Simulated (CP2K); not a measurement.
# C 1s spectrum of chloropyrazine

Chloropyrazine (C₄H₃ClN₂) as a free molecule: its C 1s excitations, computed by linear-response time-dependent DFT in CP2K (PBE with 45 % exact exchange, aug-pc-1 basis) at a relaxed geometry; the core level is corrected by the GW2X method. Each line is drawn as a Gaussian of 0.4 eV full width. Dashed lines mark the ionisation thresholds.

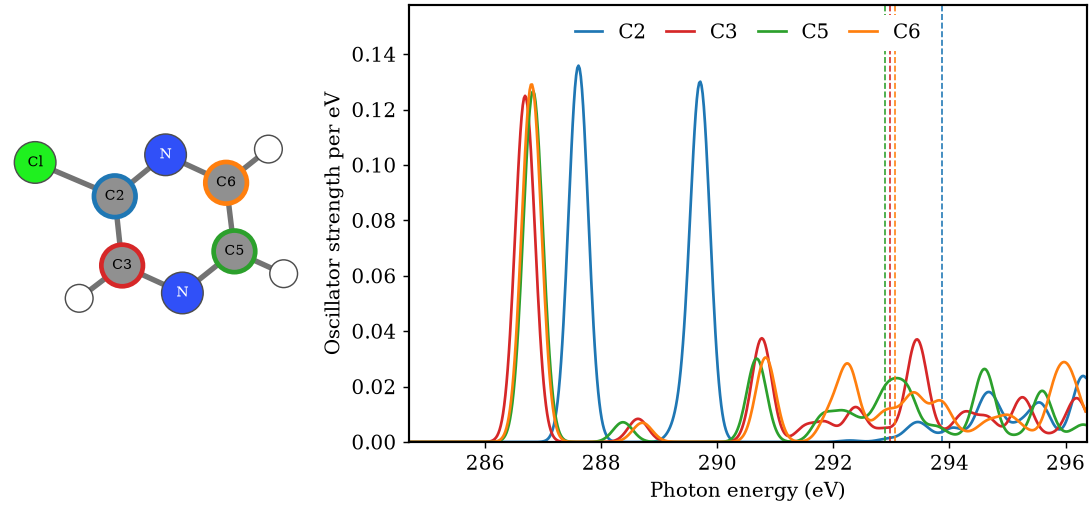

The first maxima lie at 286.7 eV for C3 (bonded to C, N and H), 286.8 eV for C6 (bonded to C, N and H), 286.8 eV for C5 (bonded to C, N and H) and 287.6 eV for C2 (bonded to C, Cl and N). The level of C2 is the deepest: its ionisation energy, 293.9 eV, exceeds that of C5 by 1.0 eV. Against measured spectra such C 1s lines come out up to 2.5 eV too high, by how much varies from molecule to molecule. Vibrations aren't included. Above the threshold the continuum is cut into single lines by the finite basis, so their positions mean little.

Measured cost: 39 s on 2 threads of Arm Neoverse V2, shared host (CP2K, core-level spectrum, PBEh(45%), all-electron, C4H3ClN2, 10 atoms, basis aug-pc-1).
